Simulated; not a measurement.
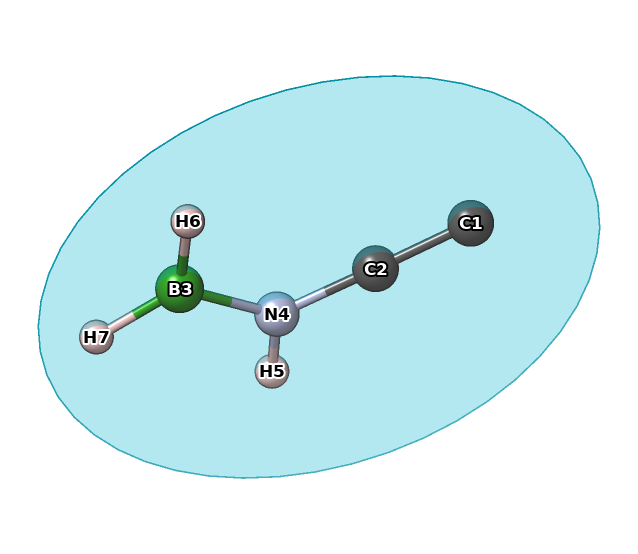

A disc through the centre of mass is drawn in. Distant atoms are faded towards the background colour. The species is neutral and a spin doublet. The computed structure is the end point of a PBE0-D4/def2-TZVP optimisation. No frequency run is at hand to confirm it as a minimum.

Is the plane of the disc a mirror plane of the structure?

Answer. Yes. The reflection leaves C1, C2, B3, N4, H5, H6, H7 in place. The point group is Cs.

Time and hardware: the PBE0-D4/def2-TZVP run behind this (7 atoms in its input) took 50 s (wall time) on 2 threads of Arm Neoverse V1. The host was shared, so the time is rough. The program was a development build.
